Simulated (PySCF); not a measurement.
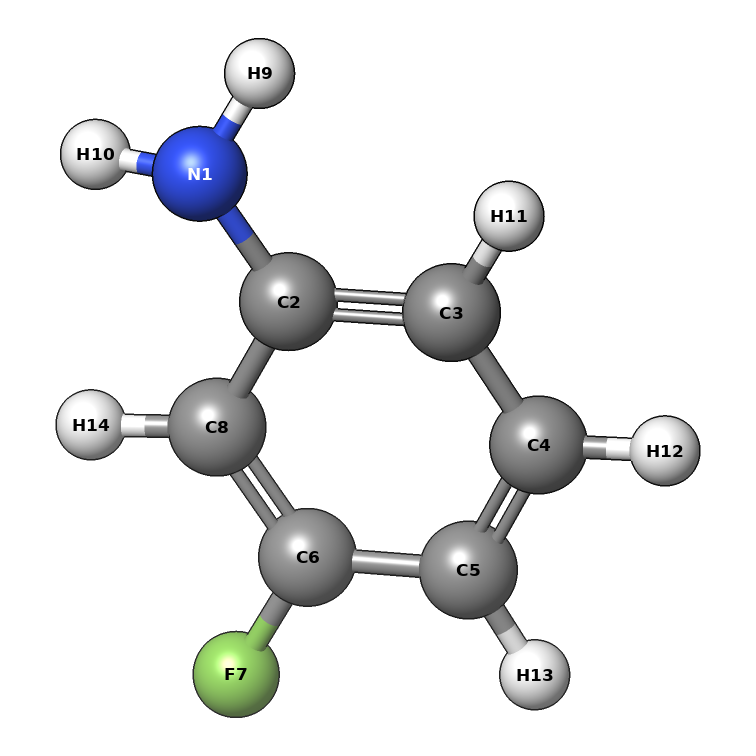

Atoms carry their numbers in the input. Computed geometry: PBE0-D3(BJ)/def2-SVP optimisation. No frequency run is at hand to confirm it as a minimum.

Which atoms are bonded, and how long are the bonds?

```
  bond  length (Å)     order
 N1–C2       1.376    single
 N1–H9       1.011    single
N1–H10       1.011    single
 C2–C3       1.408  aromatic
 C2–C8       1.405  aromatic
 C3–C4       1.390  aromatic
C3–H11       1.093    single
 C4–C5       1.394  aromatic
C4–H12       1.093    single
 C5–C6       1.389  aromatic
C5–H13       1.090    single
 C6–F7       1.334    single
 C6–C8       1.387  aromatic
C8–H14       1.092    single
```

The PBE0-D3(BJ)/def2-SVP geometry optimisation behind this (14 atoms in its input) took 36 s (wall time) on one thread (processor not recorded).
